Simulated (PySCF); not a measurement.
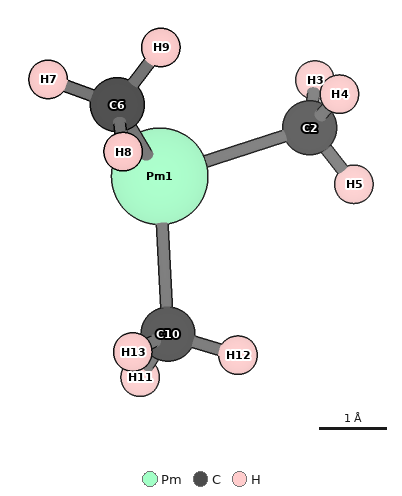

Fig. 1: The input geometry of the first run (ball-and-stick view, seen at a tilt; atoms are numbered from 1 in the order of the input). Sticks mark near contacts. Bond lengths as drawn: C–H 1.11 Å and C–Pm 2.42 Å.

# Two runs on C₃H₉Pm

System: C₃H₉Pm (Pm(CH3)3).
Method of the first run: RKS PBE0, Pm lcecp-1-SVP with ECP50, C def2-SVP, H def2-SVP; non-relativistic Hamiltonian with a scalar-relativistic core potential; density fitting (PySCF 2.14.0).

Text and figures count atoms from 1; the logs count them from 0 in places.

## Input, the first run
```python
mol = gto.M(atom='''
Pm    -0.00000    -0.00000    -0.22504
C      2.24388     0.00217     0.68848
H      3.03735     0.27591    -0.03566
H      2.32386     0.72785     1.52136
H      2.52275    -0.98634     1.10296
C     -1.12382     1.94217     0.68848
H     -1.75762     2.49247    -0.03566
H     -1.79227     1.64860     1.52136
H     -0.40718     2.67794     1.10296
C     -1.12006    -1.94434     0.68848
H     -1.27973    -2.76838    -0.03566
H     -0.53159    -2.37645     1.52136
H     -2.11557    -1.69159     1.10296''',
    basis={'Pm': 'lcecp-1-SVP', 'C': 'def2-SVP', 'H': 'def2-SVP'},
    ecp={'Pm': 'lcecp-1-SVP'},
    charge=0, spin=0)
mf = dft.RKS(mol, xc='PBE0')
mf.grids.atom_grid = (50, 194)  # f atoms: at least (60, 302), unpruned
mf = mf.density_fit()  # Pm AutoAux, C def2-universal-JKFIT, H def2-universal-JKFIT
mf.conv_tol = 1e-08; mf.max_cycle = 55
mf.kernel(dm0)
```

The script is an equivalent of the set-up of the self-consistent field. The run itself was carried out by a driver, which started from the orbitals of the step before it where there was one and computed the further properties.

Command:
```bash
OMP_NUM_THREADS=2 python <driver script>
```

Hardware: 2 threads of Arm Neoverse V1, 24 GiB of memory available, shared host.

## Output (the first run)
```
init E= -155.463693013278
  HOMO = -0.253005469737005  LUMO = -0.105796645838986  gap/eV = 4.00576
cycle= 1 E= -153.528601661052  delta_E= 1.94  |g|= 0.254  |ddm|= 3.38
  HOMO = -0.196611065199565  LUMO = -0.0436258034696273  gap/eV = 4.16294
cycle= 2 E= -153.538492855559  delta_E= -0.00989  |g|= 0.161  |ddm|= 0.607
  HOMO = -0.22928359311273  LUMO = -0.0597459610774287  gap/eV = 4.61335
cycle= 3 E= -153.545643395509  delta_E= -0.00715  |g|= 0.0365  |ddm|= 0.287
  HOMO = -0.224222770611173  LUMO = -0.0587935206644765  gap/eV = 4.50156
cycle= 4 E= -153.5459224165  delta_E= -0.000279  |g|= 0.0172  |ddm|= 0.0603
  HOMO = -0.224941966182126  LUMO = -0.0576390867931842  gap/eV = 4.55254
cycle= 5 E= -153.546012451963  delta_E= -9e-05  |g|= 0.00254  |ddm|= 0.0274
  HOMO = -0.225094372746747  LUMO = -0.0578995557928579  gap/eV = 4.54960
cycle= 6 E= -153.546014747412  delta_E= -2.3e-06  |g|= 0.000321  |ddm|= 0.00577
  HOMO = -0.225107740068891  LUMO = -0.0579269194901002  gap/eV = 4.54922
cycle= 7 E= -153.546014778177  delta_E= -3.08e-08  |g|= 9.43e-05  |ddm|= 0.000612
  HOMO = -0.225098412368233  LUMO = -0.0579129467011441  gap/eV = 4.54935
cycle= 8 E= -153.546014781205  delta_E= -3.03e-09  |g|= 9.01e-06  |ddm|= 0.000167
  HOMO = -0.22509983813145  LUMO = -0.0579141153808642  gap/eV = 4.54936
Extra cycle  E= -153.54601478126  delta_E= -5.43e-11  |g|= 4.9e-06  |ddm|= 3.39e-05
converged SCF energy = -153.54601478126
```

The input of the second run differs as follows (lines with − go, lines with + come):
```diff
-Pm    -0.00000    -0.00000    -0.22504
-C      2.24388     0.00217     0.68848
-H      3.03735     0.27591    -0.03566
-H      2.32386     0.72785     1.52136
-H      2.52275    -0.98634     1.10296
-C     -1.12382     1.94217     0.68848
-H     -1.75762     2.49247    -0.03566
-H     -1.79227     1.64860     1.52136
-H     -0.40718     2.67794     1.10296
-C     -1.12006    -1.94434     0.68848
-H     -1.27973    -2.76838    -0.03566
-H     -0.53159    -2.37645     1.52136
-H     -2.11557    -1.69159     1.10296''',
+Pm     0.00000     0.00000     0.00000
+C      2.49850     0.00000     0.00000
+H      2.86180     0.51380    -0.89000
+H      2.86180     0.51380     0.89000
+H      2.86180    -1.02770     0.00000
+C     -1.24920     2.16380     0.00000
+H     -1.87590     2.22150    -0.89000
+H     -1.87590     2.22150     0.89000
+H     -0.54090     2.99220     0.00000
+C     -1.24930    -2.16380     0.00000
+H     -0.98590    -2.73530    -0.89000
+H     -0.98590    -2.73530     0.89000
+H     -2.32090    -1.96450     0.00000''',
```

Predict how the results change.

With the same method and basis, the second run lies 7.4 kcal/mol higher. The HOMO goes from −6.13 to −5.81 eV. The LUMO goes from −1.58 to −1.87 eV. The dipole moment goes from 4.61 to 0.00 D. The number of SCF iterations is the same. On the same kind of shared host the second run took about 1.5 times as long.

## Output (the second run)
```
init E= -155.492333311685
  HOMO = -0.239853120877093  LUMO = -0.112856387936681  gap/eV = 3.45576
cycle= 1 E= -153.519115665625  delta_E= 1.97  |g|= 0.245  |ddm|= 3.37
  HOMO = -0.188315113975736  LUMO = -0.0561456044912632  gap/eV = 3.59652
cycle= 2 E= -153.529308965953  delta_E= -0.0102  |g|= 0.134  |ddm|= 0.556
  HOMO = -0.218278805685906  LUMO = -0.0711880169355155  gap/eV = 4.00254
cycle= 3 E= -153.53371482552  delta_E= -0.00441  |g|= 0.0444  |ddm|= 0.207
  HOMO = -0.21307646472565  LUMO = -0.0697253252253098  gap/eV = 3.90078
cycle= 4 E= -153.534164035489  delta_E= -0.000449  |g|= 0.0156  |ddm|= 0.0615
  HOMO = -0.213209754923993  LUMO = -0.0681928896384285  gap/eV = 3.94611
cycle= 5 E= -153.534241209338  delta_E= -7.72e-05  |g|= 0.00217  |ddm|= 0.0261
  HOMO = -0.213467219441685  LUMO = -0.0686246893186215  gap/eV = 3.94137
cycle= 6 E= -153.534243048052  delta_E= -1.84e-06  |g|= 0.000175  |ddm|= 0.0055
  HOMO = -0.213458284742677  LUMO = -0.0686230826408796  gap/eV = 3.94117
cycle= 7 E= -153.534243060136  delta_E= -1.21e-08  |g|= 2.36e-05  |ddm|= 0.000375
  HOMO = -0.213460371223726  LUMO = -0.0686239318560027  gap/eV = 3.94120
cycle= 8 E= -153.534243060472  delta_E= -3.36e-10  |g|= 3.25e-06  |ddm|= 8.63e-05
  HOMO = -0.213460741506929  LUMO = -0.0686246100083565  gap/eV = 3.94119
Extra cycle  E= -153.53424306048  delta_E= -8.41e-12  |g|= 2.02e-06  |ddm|= 1.76e-05
converged SCF energy = -153.53424306048
```

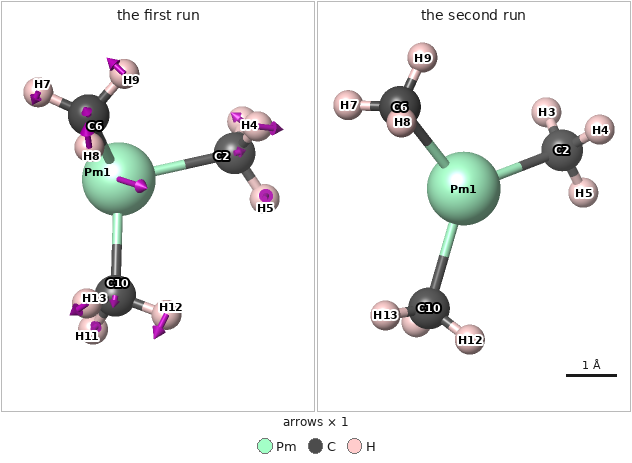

Fig. 2: The two input geometries at one scale (ball-and-stick view, seen at a tilt). The pink arrows on the first give the shifts of the atoms after the best rigid fit, at true length. The atom that moves furthest after the best rigid fit is Pm1 (0.96 Å). Largest moves by element: Pm 0.96 Å, H 0.59 Å, C 0.26 Å. Among the contacts that change: Pm1–C10 2.423 → 2.499 Å, C10–H11 1.109 → 1.090 Å.

## The two runs side by side

| quantity | the first run | the second run |
| --- | --- | --- |
| outcome | converged | converged |
| total energy (hartree) | −153.546015 | −153.534243 |
| HOMO (eV) | −6.13 | −5.81 |
| LUMO (eV) | −1.58 | −1.87 |
| dipole moment (D) | 4.61 | 0.00 |
| SCF iterations | 8 | 8 |
| basis functions | 120 | 120 |
| wall time (shared host) | 2.6 s | 3.9 s |
